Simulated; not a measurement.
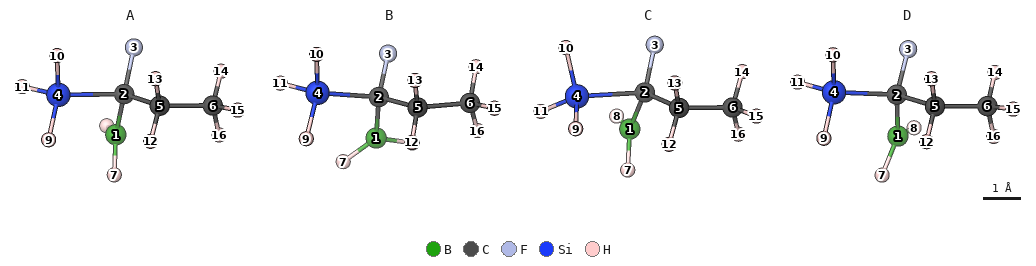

4 geometries from one relaxation of C3H10BFSi, in shuffled order. The picture is a ball-and-stick view, seen from a free direction.

The run prepares the start of a later molecular dynamics calculation, from a guessed geometry.

All numbers below come from RKS PBE0/STO-3G. (no spin polarisation; force threshold 0.02 eV/Å; at most 40 steps)

### Put them in the order of the run, from the start to the converged end.

B, D, A, C. They are steps 0, 5, 11, 23, at +18.9 kcal/mol, +4.19 kcal/mol, +0.62 kcal/mol relative to the last. After 22 accepted moves (23 points after the start) the energy has fallen by 18.9 kcal/mol. Largest force component: 2.7 eV/Å at the start, 0.012 eV/Å at the end. The line search rejected the trial step at point 10 of the run, counted from 0. The atom that moves furthest after the best rigid fit is H8 (1.73 Å). By element the largest moves are H 1.73 Å, F 0.38 Å, B 0.29 Å, Si 0.26 Å, C 0.24 Å. Some distances before and after: B1–Si4 2.832 → 2.453 Å, C2–Si4 1.911 → 2.002 Å, Si4–H11 1.536 → 1.447 Å, B1–H8 1.234 → 1.170 Å. Among the angles between lasting bonds that change: B1–C2–Si4 108.6° → 87.0°, B1–C2–F3 108.9° → 119.2°, C2–Si4–H11 105.8° → 115.6°. Among other motions, groups turn about B1–C2 by about 80°, C2–Si4 by about 35°.

Limits of the set-up: STO-3G is a minimal basis, so the numbers are rough.

Timing: the PBE0/STO-3G relaxation behind this (16 atoms in its input) took 1.7 min (wall time) on one thread of Arm Neoverse V1, with a peak memory of 0.15 GiB. The command was `dft run input.yaml --threads 1 --pin off --max-ram 2048MiB --backend cpu --events-out ev --progress --plain --runs-dir out`. The host was shared, so the time is rough. The program was a development build.
